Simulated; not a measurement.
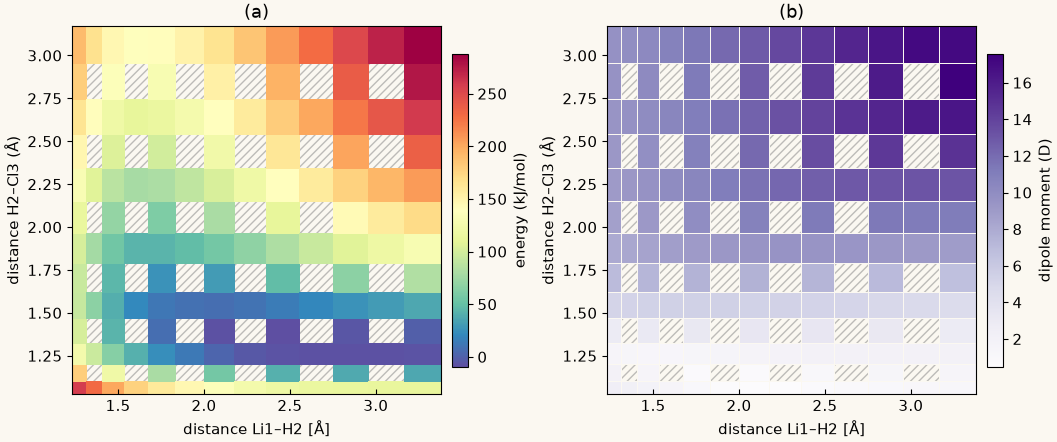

The system Li + HCl, spin multiplicity 2. The first coordinate is: distance Li1–H2; the second: distance H2–Cl3. Nothing is relaxed (the angle Li1–H2–Cl3 is fixed at 140 degrees). Grid: 13 × 13 points. At 35 points there is no value. All energies are given in kJ/mol relative to Li far from the relaxed HCl (each part in its own basis). All numbers below come from an electronic-structure code, UKS PBE-D4/aug-cc-pVTZ.

Panel (a) is the energy; panel (b) is the computed dipole moment, in D.

The picture shows one coloured cell a grid point, hatched blanks where no value was computed.

Question: How does the dipole moment vary over the map, and what is it at the lowest grid point?

Answer: Leaving out the highest fifth of the energies, it runs from 0.5 D at distance Li1–H2 = 2.084 Å, distance H2–Cl3 = 1.064 Å to 13.5 D at distance Li1–H2 = 2.453 Å, distance H2–Cl3 = 2.440 Å. At the lowest grid point, distance Li1–H2 = 2.453 Å, distance H2–Cl3 = 1.394 Å, it is 3.4 D.

| distance H2–Cl3 ↓, distance Li1–H2 → | 1.272 | 1.351 | 1.467 | 1.602 | 1.751 | 1.913 | 2.084 | 2.264 | 2.453 | 2.648 | 2.850 | 3.058 | 3.272 |
| --- | --- | --- | --- | --- | --- | --- | --- | --- | --- | --- | --- | --- | --- |
| 3.064 | 9.7 | 9.9 | 10.3 | 10.8 | 11.4 | 12.1 | 12.9 | 13.7 | 14.6 | 15.5 | 16.4 | 17.1 | 17.1 |
| 2.850 | 9.6 | – | 10.2 | – | 11.3 | – | 12.7 | – | 14.4 | – | 16.1 | – | 17.6 |
| 2.642 | 9.4 | 9.7 | 10.0 | 10.5 | 11.1 | 11.8 | 12.5 | 13.2 | 14.0 | 14.8 | 15.5 | 16.1 | 16.4 |
| 2.440 | 9.3 | – | 9.9 | – | 10.9 | – | 12.2 | – | 13.5 | – | 14.5 | – | 14.9 |
| 2.245 | 9.0 | 9.3 | 9.6 | 10.0 | 10.5 | 11.1 | 11.6 | 12.2 | 12.6 | 12.9 | 13.1 | 13.1 | 13.1 |
| 2.056 | 8.7 | – | 9.2 | – | 10.0 | – | 10.8 | – | 11.3 | – | 11.3 | 11.2 | 11.1 |
| 1.876 | 8.1 | 8.2 | 8.5 | 8.8 | 9.1 | 9.3 | 9.4 | 9.5 | 9.5 | 9.4 | 9.2 | 9.1 | 8.9 |
| 1.705 | 7.0 | – | 7.3 | – | 7.6 | – | 7.6 | – | 7.4 | – | 7.1 | – | 6.7 |
| 1.543 | 5.2 | 5.3 | 5.4 | 5.4 | 5.5 | 5.5 | 5.4 | 5.3 | 5.2 | 5.1 | 4.9 | 4.7 | 4.5 |
| 1.394 | 2.9 | – | 3.1 | – | 3.3 | – | 3.4 | – | 3.4 | – | 3.2 | – | 2.9 |
| 1.259 | 1.5 | 1.5 | 1.4 | 1.4 | 1.5 | 1.6 | 1.7 | 1.9 | 2.0 | 2.1 | 2.1 | 2.1 | 2.0 |
| 1.143 | 2.0 | – | 1.5 | – | 0.9 | – | 0.8 | – | 1.1 | – | 1.4 | – | 1.5 |
| 1.064 | 2.5 | 2.2 | 1.9 | 1.5 | 1.1 | 0.7 | 0.5 | 0.5 | 0.7 | 1.0 | 1.1 | 1.2 | 1.3 |

The run behind this (3 atoms in its input) took 19 min on one thread of Arm Neoverse V1. Command: `dft run input.yaml --threads 1 --pin off --max-ram 2560MiB --backend cpu --events-out ev --progress --plain --runs-dir out`. The host was shared, and the program was a development build.
